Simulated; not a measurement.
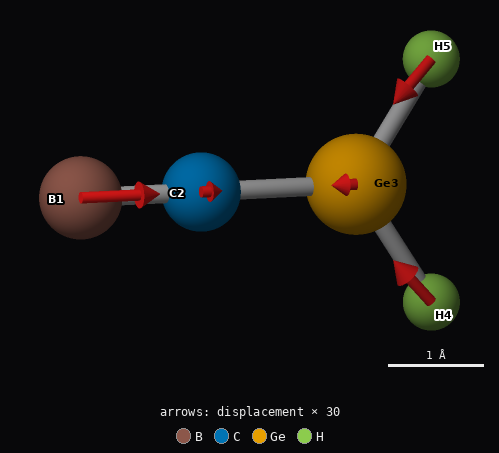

This is a relaxation of CH$_{2}$BGe (multiplicity 2). The starting structure is drawn; red arrows show the displacements, magnified 30 times. The two geometries are superimposed by the best rigid fit.

Style: ball-and-stick. Shown at a tilt.

It is one of the separated reactants of a reaction.

All numbers below come from an electronic-structure code, UKS PBE0-D4/def2-TZVP. Set-up: force threshold 0.005 eV/Å; at most 200 steps.

Atoms of which element are displaced furthest, and by how much?

Answer. Boron: up to 0.030 Å, against 0.021 Å for hydrogen.

What happened in the run?

Answer. Over 3 geometry steps the energy falls by 0.53 kcal/mol. The largest force component goes from 1 to 0.0016 eV/Å. The largest move after the best rigid fit is that of B1, 0.030 Å. By element the largest moves are B 0.030 Å, H 0.021 Å, Ge 0.009 Å, C 0.008 Å. Among the contacts that change: B1–C2 1.373 → 1.351 Å, C2–Ge3 1.767 → 1.750 Å, Ge3–H4 1.549 → 1.533 Å.

Cost: the PBE0-D4/def2-TZVP run behind this (5 atoms in its input) took 23 s on 2 threads of Arm Neoverse V2. The command was `dft run in.yaml --threads 2 --pin off --events-out ev --progress --plain --max-ram 4352MiB`. The host was shared, so the time is rough. The program was a development build.
